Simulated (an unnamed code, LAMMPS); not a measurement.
# Relaxing amorphous ZrO2 at 4.68 g/cm^3 (84 atoms), part 4 of 4

Aim: bring amorphous ZrO2 at 4.68 g/cm^3 (84 atoms) to a nearby minimum of the energy and see what moves.

unnamed code; Kohn-Sham DFT, PBE, PAW (set soft_2), plane waves.

The cell: 28 Zr and 56 O. The quench rate of 50 K/ps is orders of magnitude faster than experiment. The starting topology of bonds comes from the classical model. Only the Γ point is sampled in the main run, in a cell whose shortest periodic width is 11 Å.

So far. Step 4 (Relaxation): The relaxation changed the energy by -31.5 meV/atom, and atoms moved by 0.28 Å r.m.s., 0.99 Å at most. Step 7 (K-mesh 2×2×2): Forces differ from those of the single point at the relaxed geometry by 10 meV/Å r.m.s.; the energy by -0.71 meV/atom. It took 3.9 min and 10 cycles; the reference's time can't be set against it, since the two runs asked for unlike analyses.

### 8. Functional HSE06

HSE06 mixes in a quarter of exact exchange at short range, which counters self-interaction, at a higher cost.

This step: Kohn-Sham DFT, HSE06, PAW (set soft_2), plane waves (unnamed code).

File input.yaml:

```yaml
crystal:
  lattice:
    - [10.6975, 0.0, 0.0]
    - [0.0, 10.6975, 0.0]
    - [0.0, 0.0, 10.6975]
  atoms:
    [... the 84 atom lines of step 6 ...]
kpoints:
  mp_grid: { grid: [1, 1, 1] }
hamiltonian:
  xc: hse06
scf:
  occupations: { method: fermi_dirac, width: 0.025 }
output:
  forces: true
  stress: true
  populations: true
  dos:
    method: { smearing: { sigma: 0.08 } }
    de: 0.05
    projected: { site_lists: { O: [O], Zr: [Zr] } }
  eigenvalues: true
```

Launch:

```console
$ dft run input.yaml --threads 4 --pin off --max-ram 8192MiB --backend cpu --events-out ev --progress --plain --runs-dir out
```

Numbers of over 12 decimals in the logs are rounded to 6 here.

Log:

```text
Warning: output.stress: scf.convergence.dr2_threshold = 1e-7 eV (the SCF's general default) is looser than the 1.6e-9 eV advised for a printed stress (1e-10 eV for each atom of the cell: 84, of which 16 are counted). What an SCF threshold leaves in a stress goes as its square root, and in the free energy as the threshold itself, and one threshold admits the most on a small cell: [...]
Warning: output.stress: scf.exx.energy_threshold = 1e-6 eV is looser than the 1.6e-7 eV advised for a stress under a hybrid functional (1e-8 eV for each atom of the cell: 84, of which 16 are counted). Every SCF of the exchange loop can meet its threshold on dr2 while the loop round them stops early: [...]
exact exchange: scf.exx.singularity resolves to wigner_seitz, which cuts the screened interaction at the faces of the exchange supercell's Wigner-Seitz cell, so that each pair interacts once, at the shortest of its separations (the periodic images that this leaves out come, [...]
[...]
Crystal: 84 atoms, lattice volume = 1224.185 Å³
Basis set: ecut = 420 eV, 23847 PW (Γ), exchange–correlation on 144×144×144 points (8 copies of the dense FFT grid, shifted against one another)
Bands: 420, of which v1, the nominal top of the filled ones, is band 336 counted from 1 (335 counted from 0)
Symmetry: 1 space group operations
[...]
k-points: 1
[...]
SCF iter   1: F=—  HF=-149058.796078 eV  |F-HF|=—  |Δ(HF+E_count)|=         —  Δρ=3.86e-3  dr2=1.87e-1  ethr=1.77e-3  ⟨swp⟩=6.0  Hψ=1877  notcnv=0
[...]
SCF iter   4: F=—  HF=-149058.804563 eV  |F-HF|=—  |Δ(HF+E_count)|=   3.36e-3  Δρ=7.02e-4  dr2=5.93e-3  ethr=2.13e-6  ⟨swp⟩=11.0  Hψ=1041  notcnv=0  defer=1
SCF iter   5: F=-149058.804401 eV  HF=-149058.804335 eV  |F-HF|=6.56e-5  |Δ(HF+E_count)|=   2.28e-4  Δρ=1.78e-4  dr2=2.37e-4  ethr=8.82e-7  ⟨swp⟩=5.0  Hψ=932  notcnv=0  defer=1
SCF 1 stopped early in 5 iterations: F = -149058.804401 eV  dr2 = 2.37e-4
[...]
Exchange kernel: α = 0.2500, screened, ω = 0.2079 Å⁻¹, Wigner–Seitz truncation, v(0) = 936.6145 eV·Å³, q-mesh 1×1×1, nearest image of the exchange supercell L = 10.70 Å, pair-density grid 54×54×54, without the augmentation charges, whose exchange is taken in its separable form (sized by the pseudopotential files, [...]
Frozen-core exchange: fock
SCF iter   1: F=—  HF=-149116.084458 eV  |F-HF|=—  |Δ(HF+E_count)|=         —  Δρ=1.33e-2  dr2=3.69e0  ethr=3.52e-7  ⟨swp⟩=8.0  Hψ=2410  notcnv=0
[...]
SCF iter   7: F=—  HF=-149115.312335 eV  |F-HF|=—  |Δ(HF+E_count)|=   6.08e-3  Δρ=2.67e-4  dr2=8.91e-4  ethr=6.93e-8  ⟨swp⟩=4.0  Hψ=1325  notcnv=0
SCF iter   8: F=-149115.312054 eV  HF=-149115.312109 eV  |F-HF|=5.51e-5  |Δ(HF+E_count)|=   2.26e-4  Δρ=6.60e-5  dr2=7.23e-5  ethr=6.93e-8  ⟨swp⟩=4.0  Hψ=964  notcnv=0
SCF 2 stopped early in 8 iterations: F = -149115.312054 eV  dr2 = 7.23e-5
  Residual-converged pass: ⟨swp⟩=4.0  Hψ=1277  notcnv=0  max |occ|·‖R‖ = 4.2e-6 eV (tolerance 6.7e-6 eV)  dr2=7.23e-5  dr2_onsite=3.12e-6  max |Δocc| = 0.0e0
[...]
hybrid outer 1: dexx = +4.726e-1 eV, tail = 4.23e-4 eV
[...]
Frozen-core exchange: fock
SCF iter   1: F=—  HF=-149115.308808 eV  |F-HF|=—  |Δ(HF+E_count)|=         —  Δρ=5.65e-5  dr2=2.42e-5  ethr=3.15e-7  ⟨swp⟩=11.0  Hψ=1237  notcnv=0
[...]
SCF iter   6: F=—  HF=-149115.308815 eV  |F-HF|=—  |Δ(HF+E_count)|=   2.00e-7  Δρ=1.50e-6  dr2=1.68e-8  ethr=4.21e-12 (applied; sched 2.49e-12)  ⟨swp⟩=8.0  Hψ=1414  notcnv=0  defer=4
SCF iter   7: F=-149115.308815 eV  HF=-149115.308815 eV  |F-HF|=5.82e-10  |Δ(HF+E_count)|=   4.02e-9  Δρ=3.72e-7  dr2=2.42e-9  ethr=4.18e-12 (applied; sched 2.47e-12)  ⟨swp⟩=4.0  Hψ=769  notcnv=0
SCF 3 converged in 7 iterations: F = -149115.308815 eV  dr2 = 2.42e-9
[...]
hybrid outer 2: dexx = +1.187e-5 eV, tail = 5.29e-8 eV, Δε = 2.82e-3 eV (about 3.38e-5 eV left of the loop's levels), ΔF = 5.62e-3 eV/Å (tail 3.17e-4)
hybrid SCF converged: 2 outer / 15 inner (+5 warm-up), last move |dexx| = 1.19e-5 eV, tail = 5.29e-8 eV
Stability not checked: this state was not tested for a lower state beside it, because the functional holds exact exchange (a hybrid, or Hartree-Fock), whose exchange loop this test does not read (fock_operator; see scf.lower_state_search)
Free energy (F): -149115.308816 eV
Frozen-core exchange: fock
[...]
Internal energy: -149115.308816 eV  (E = F + TS)
E sigma→0 (E₀):  -149115.308816 eV
Fermi energy:    8.770784 eV
[...]
Σ components = -149115.308816   (vs F -149115.308816, Δ=2.91e-11)
--- Forces (eV/Å), atoms counted from 1 ---
  atom   1  Zr     0.01568034     0.00871084    -0.07405210
  atom   2  Zr     0.07846641     0.00338477    -0.18235827
  atom   3  Zr    -0.00094839    -0.25740129    -0.02560644
  atom   4  Zr     0.05886568     0.08403392     0.02936371
[...]
atom  84  O     -0.00312690    -0.02906624     0.06237584
  max |Σ_I F_I| component: 2.53e-4 eV/Å
--- Stress (GPa, compression-positive) ---
      -10.097099       0.863238       0.679998
        0.863238     -10.985966       0.591742
        0.679998       0.591742     -10.054578
  P = ⅓ Tr σ = -10.3792 GPa (-103.792 kbar)
--- Band table (eV) ---
[...]
--- Löwdin populations: 84 sites ---
  site symbol       q [e]
     0     Zr     10.3245
     1     Zr     10.3923
     2     Zr     10.3716
[...]
83      O      6.8049
  spilling = 0.005032 (of n_electrons = 672.000000)
```

It took 6.4 min on 4 threads of Arm Neoverse V1, shared host; peak memory 4.3 GiB; 25 min of CPU time.

The program notes that the exchange threshold is loose for the stress and the SCF threshold is loose for the stress.

Geometry and reference: those of the single point at the relaxed geometry.

Forces differ from those of the single point at the relaxed geometry by 112 meV/Å r.m.s.; the pressure by -4.8 GPa and the gap by +1.5 eV. It took 6.4 min and 20 cycles; the reference's time can't be set against it, since the two runs asked for unlike analyses.

Numbers from this run:

```
free energy                                      : -149115.3088 eV
free energy per atom                             : -1775.1822 eV/atom
SCF cycles                                       : 20
pressure                                         : -10.38 GPa
r.m.s. force component                           : 0.1115 eV/Å
longest force                                    : 0.5309 eV/Å
Fermi energy                                     : 8.771 eV
gap (highest filled to lowest empty level) : 5.188 eV
spilling of the projection                       : 0.005032
```

Length of the force by element and coordination:

```csv
element,coordination,atoms,mean length of the force (eV/Å),spread,least,most
O,all,56,0.175,0.0928,0.0482,0.531
O,2,8,0.216,0.137,0.0652,0.531
O,3,40,0.181,0.0812,0.061,0.351
O,4,8,0.108,0.0471,0.0482,0.201
Zr,all,28,0.158,0.0912,0.0477,0.450
Zr,5,6,0.197,0.0512,0.107,0.259
Zr,6,16,0.141,0.0699,0.0477,0.340
Zr,7,6,0.162,0.144,0.0533,0.450
```

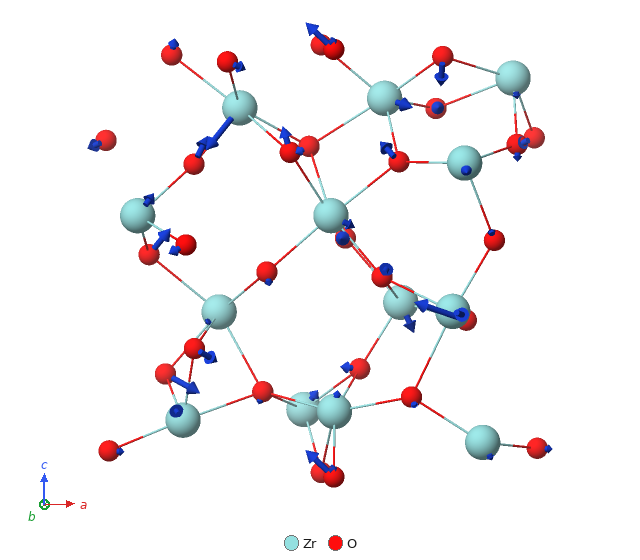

Forces as arrows; the longest in the cell is 0.531 eV/Å. Drawn is a slice 5 Å thick, seen along the normal of the ac plane. Bonds to atoms that aren't drawn are left out.

Löwdin charges by element and coordination (they lack the spilled electrons, 0.040 e an atom on average):

```csv
element,coordination,atoms,mean charge (e),spread,least,most
O,all,56,-0.756,0.0328,-0.829,-0.639
O,2,8,-0.712,0.0398,-0.771,-0.639
O,3,40,-0.760,0.0243,-0.829,-0.717
O,4,8,-0.778,0.0226,-0.798,-0.727
Zr,all,28,1.63,0.024,1.57,1.68
Zr,5,6,1.63,0.0351,1.57,1.68
Zr,6,16,1.63,0.0185,1.59,1.66
Zr,7,6,1.64,0.0228,1.60,1.68
```

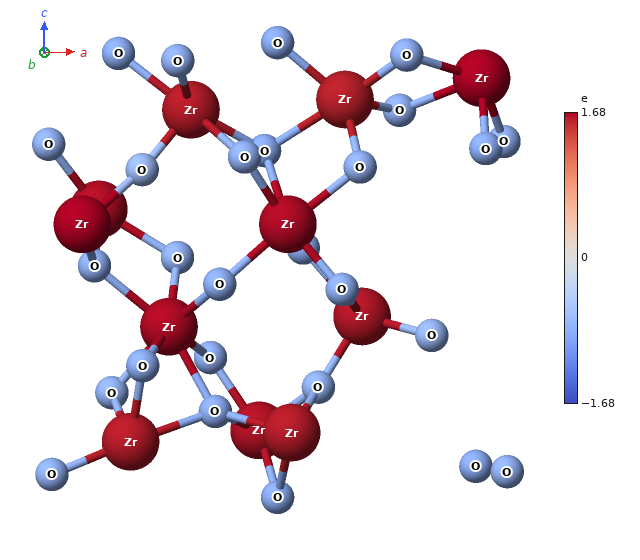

Atoms coloured by Löwdin charge. Drawn is a slice 5 Å thick, seen along the normal of the ac plane. Bonds to atoms that aren't drawn are left out.

Density of states as counts of states in windows of 1 eV (from the Fermi level), total and the larger projections:

```csv
from (eV),to (eV),total,O p,Zr d
-18,-8,0.0,0.0,0.0
-8,-7,12.4,8.8,2.9
-7,-6,66.1,47.3,15.8
-6,-5,73.8,56.8,13.7
-5,-4,77.2,65.3,8.7
-4,-3,84.9,77.6,4.9
-3,-2,21.6,20.4,0.7
-2,2,0.0,0.0,0.0
2,3,9.7,0.8,8.1
3,4,66.0,5.7,55.4
4,5,66.3,8.8,51.5
```

Between -26 and -18 eV lie 112 more states.

The stored curve holds about 448 of the 672 electrons; the rest, give or take the few that broadening carries across the Fermi level, lie in deeper levels below its range.

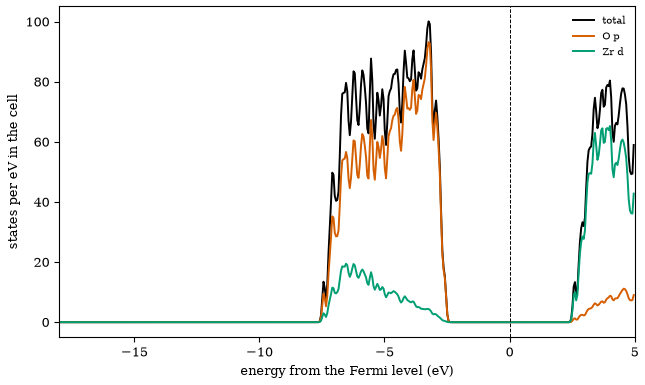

Total and projected density of states, with the broadening of the input.

The levels nearest the highest filled one (over half full), pooled over k-points and spins:

```csv
level less the highest filled one (eV),occupation
-0.276,2
-0.228,2
-0.209,2
-0.183,2
-0.113,2
0,2
5.19,0
5.37,0
5.44,0
5.50,0
5.55,0
5.65,0
```

### 9. Functional r2SCAN (500 eV)

The meta-GGA r2SCAN uses the kinetic energy density as well as the density and its gradient. Besides, the cutoff goes from 420 to 500 eV.

This step: Kohn-Sham DFT, r2SCAN, PAW (set soft_2), plane waves (unnamed code).

Changes to input.yaml since step 8:

```diff
@@ -10,3 +10,3 @@
 hamiltonian:
-  xc: hse06
+  xc: r2scan
 scf:
```

Log:

```text
[...]
Crystal: 84 atoms, lattice volume = 1224.185 Å³
Basis set: ecut = 500 eV, 31103 PW (Γ), exchange–correlation on 320×320×320 points (64 copies of the dense FFT grid, shifted against one another)
Bands: 420, of which v1, the nominal top of the filled ones, is band 336 counted from 1 (335 counted from 0)
Symmetry: 1 space group operations
[...]
k-points: 1
[...]
SCF iter   1: F=—  HF=-149450.977558 eV  |F-HF|=—  |Δ(HF+E_count)|=         —  Δρ=1.41e-2  dr2=3.20e0  dr2_τ=4.70e0  ethr=1.77e-3  ⟨swp⟩=5.0  Hψ=1390  notcnv=0  defer=47
[...]
SCF iter  10: F=—  HF=-149451.882815 eV  |F-HF|=—  |Δ(HF+E_count)|=   1.59e-7  Δρ=3.23e-6  dr2=1.18e-7  dr2_τ=1.48e-8  ethr=1.49e-11  ⟨swp⟩=12.0  Hψ=1969  notcnv=0
SCF iter  11: F=-149451.882815 eV  HF=-149451.882815 eV  |F-HF|=7.83e-9  |Δ(HF+E_count)|=   8.00e-9  Δρ=8.90e-7  dr2=9.65e-9  dr2_τ=1.11e-9  ethr=1.49e-11  ⟨swp⟩=4.0  Hψ=1153  notcnv=0
SCF 1 converged in 11 iterations: F = -149451.882815 eV  dr2 = 9.65e-9
[...]
SCF converged after 11 iterations
Free energy (F): -149451.882815 eV
[...]
Internal energy: -149451.882815 eV  (E = F + TS)
E sigma→0 (E₀):  -149451.882815 eV
Fermi energy:    8.944153 eV
[...]
Σ components = -149451.882815   (vs F -149451.882815, Δ=0.00e0)
--- Forces (eV/Å), atoms counted from 1 ---
  atom   1  Zr     0.02868100    -0.00451585    -0.02071966
  atom   2  Zr     0.03756640     0.00689933    -0.05291726
  atom   3  Zr     0.03786693    -0.08723840     0.00235618
  atom   4  Zr     0.03234181    -0.04107392    -0.01365154
[...]
atom  84  O     -0.02303819    -0.03413518     0.03255695
  max |Σ_I F_I| component: 2.76e-5 eV/Å
--- Stress (GPa, compression-positive) ---
       -8.348410       0.880578       0.629373
        0.880579      -9.184413       0.561117
        0.629372       0.561117      -8.261607
  P = ⅓ Tr σ = -8.5981 GPa (-85.981 kbar)
--- Band table (eV) ---
[...]
--- Löwdin populations: 84 sites ---
  site symbol       q [e]
     0     Zr     10.3898
     1     Zr     10.4589
     2     Zr     10.4374
[...]
83      O      6.7776
  spilling = 0.004592 (of n_electrons = 672.000000)
```

It took 55 s on 4 threads; peak memory 3.4 GiB; 3.6 min of CPU time.

Geometry and reference: those of the single point at the relaxed geometry.

Forces differ from those of the single point at the relaxed geometry by 38 meV/Å r.m.s.; the pressure by -3.0 GPa and the gap by +0.46 eV. It took 55 s and 11 cycles; the reference's time can't be set against it, since the two runs asked for unlike analyses.

### 10. Functional PBEsol

PBEsol restores the gradient expansion of exchange for slowly varying densities and usually gives shorter bonds in solids than PBE.

This step: Kohn-Sham DFT, PBEsol, PAW (set soft_2), plane waves (unnamed code).

Changes to input.yaml since step 9:

```diff
@@ -10,3 +10,3 @@
 hamiltonian:
-  xc: r2scan
+  xc: pbesol
 scf:
```

Log:

```text
[...]
Crystal: 84 atoms, lattice volume = 1224.185 Å³
Basis set: ecut = 420 eV, 23847 PW (Γ), exchange–correlation on 144×144×144 points (8 copies of the dense FFT grid, shifted against one another)
Bands: 420, of which v1, the nominal top of the filled ones, is band 336 counted from 1 (335 counted from 0)
Symmetry: 1 space group operations
[...]
k-points: 1
[...]
SCF iter   1: F=—  HF=-147143.059578 eV  |F-HF|=—  |Δ(HF+E_count)|=         —  Δρ=1.52e-2  dr2=2.50e0  ethr=1.77e-3  ⟨swp⟩=5.0  Hψ=1574  notcnv=0  defer=40
[...]
SCF iter  10: F=—  HF=-147142.516182 eV  |F-HF|=—  |Δ(HF+E_count)|=   3.97e-7  Δρ=4.23e-6  dr2=2.22e-7  ethr=1.49e-11  ⟨swp⟩=12.0  Hψ=1918  notcnv=0
SCF iter  11: F=-147142.516182 eV  HF=-147142.516182 eV  |F-HF|=2.20e-8  |Δ(HF+E_count)|=   3.85e-8  Δρ=9.29e-7  dr2=1.45e-8  ethr=1.49e-11  ⟨swp⟩=2.0  Hψ=1210  notcnv=0
SCF 1 converged in 11 iterations: F = -147142.516182 eV  dr2 = 1.45e-8
[...]
SCF converged after 11 iterations
Free energy (F): -147142.516182 eV
[...]
Internal energy: -147142.516182 eV  (E = F + TS)
E sigma→0 (E₀):  -147142.516182 eV
Fermi energy:    8.888256 eV
[...]
Σ components = -147142.516182   (vs F -147142.516182, Δ=0.00e0)
--- Forces (eV/Å), atoms counted from 1 ---
  atom   1  Zr    -0.01009574     0.02975985    -0.04372271
  atom   2  Zr    -0.07757681    -0.08628741    -0.07431334
  atom   3  Zr    -0.06361801     0.00939700    -0.07707468
  atom   4  Zr     0.00143040     0.07933501     0.10757801
[...]
atom  84  O     -0.04720902     0.00464260     0.03218312
  max |Σ_I F_I| component: 5.69e-5 eV/Å
--- Stress (GPa, compression-positive) ---
       -9.986230       0.864795       0.657483
        0.864795     -10.959402       0.565253
        0.657483       0.565253      -9.942822
  P = ⅓ Tr σ = -10.2962 GPa (-102.962 kbar)
--- Band table (eV) ---
[...]
--- Löwdin populations: 84 sites ---
  site symbol       q [e]
     0     Zr     10.5209
     1     Zr     10.5742
     2     Zr     10.5565
[...]
83      O      6.7136
  spilling = 0.004575 (of n_electrons = 672.000000)
```

Wall time 24 s (4 threads); peak memory 1.7 GiB.

Geometry and reference: those of the single point at the relaxed geometry.

Forces differ from those of the single point at the relaxed geometry by 69 meV/Å r.m.s.; the pressure by -4.7 GPa and the gap by -0.061 eV.

### 11. Cost against change

Each row is set against the single point at the relaxed geometry (Kohn-Sham DFT, PBE, PAW (set soft_2), plane waves; r.m.s. force component 0.0115 eV/Å). Energies are set beside the reference only for runs with its functional, potentials and electron count. Times are for 4 threads of Arm Neoverse V1, shared host. The reference's time includes grids, which some other runs skip.

```csv
run,"Δ force, r.m.s. (meV/Å)",Δ energy (meV/atom),Δ pressure (GPa),Δ gap (eV),cycles,time,host memory (GiB)
reference,-,-,-,-,10,23 s,1.7
k-mesh 2×2×2,10.2,-0.711,0.007,-0.0027,10,3.9 min,5.9
functional HSE06,112,-,-4.79,1.52,20,6.4 min,4.3
functional r2SCAN (500 eV),38.3,-,-3.01,0.463,11,55 s,3.4
functional PBEsol,69.0,-,-4.71,-0.0612,11,24 s,1.7
```

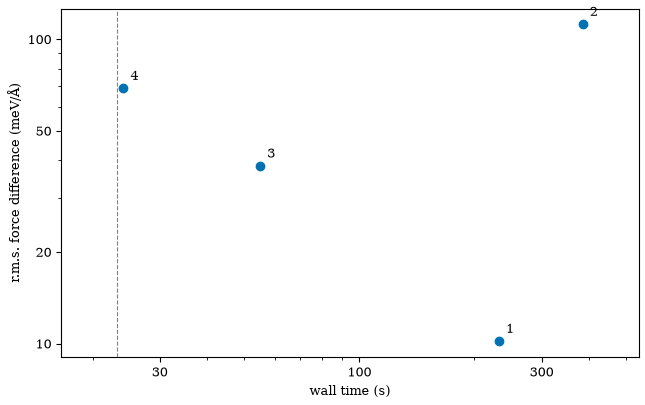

Force difference from the reference against wall time; the dashed line marks the reference's time. Points: 1 k-mesh 2×2×2; 2 functional HSE06; 3 functional r2SCAN (500 eV); 4 functional PBEsol.

### 12. Results

| Property | Result |
| --- | --- |
| energy change in the relaxation | -31.54 meV/atom |
| r.m.s. displacement | 0.28 Å |
| largest displacement | 0.991 Å |
| free energy per atom | -1774.5091 eV/atom |
| pressure | -5.586 GPa |
| r.m.s. force component | 0.01154 eV/Å |
| gap (highest filled to lowest empty level) | 3.67 eV |
| wall time of the 7 DFT runs | 15 min |

What this shows: Relaxation lowers the energy by 31.5 meV/atom and moves atoms by 0.28 Å r.m.s.; the r.m.s. force component goes from 0.48 to 0.012 eV/Å. By the final cutoffs 7 of 170 bonded pairs parted and 5 joined. From the first step to the last the energy fell by 2.650 eV, and the largest move was 0.99 Å (O60). The O-Zr bonds go from 2.173 Å (spread 0.102) to 2.166 Å (spread 0.146), and their number from 170 to 168. Counting bonds as in the table, 71 % of O atoms have 3 and 57 % of Zr atoms have 6 bonded neighbours. Between filled and empty levels lie 3.67 eV (at Γ alone); a semilocal functional tends to put such gaps too low. In a disordered cell it changes from sample to sample, and tail or defect levels can set it.

Among the changes of functional, dispersion, potentials or spin set against this reference, functional HSE06 moves the forces most, by 112 meV/Å r.m.s. The gap changes by +1.52 eV with HSE06.

What to keep in mind: The starting topology of bonds comes from the classical model; in DFT 7 of its 170 bonded pairs passed out of the cutoffs and 5 came within them. The pressure of -5.6 GPa shows the cell to be stretched for this functional.

[Logs are printed without paths, hosts, clocks, repeated set-up lines and the standing remarks that a program may print on its own settings, such as how far it seeks lower states.]

[Hosts, paths, dates, database ids (printed as entryN), source tags and the programs' standing remarks are cut or masked in the printed files.]
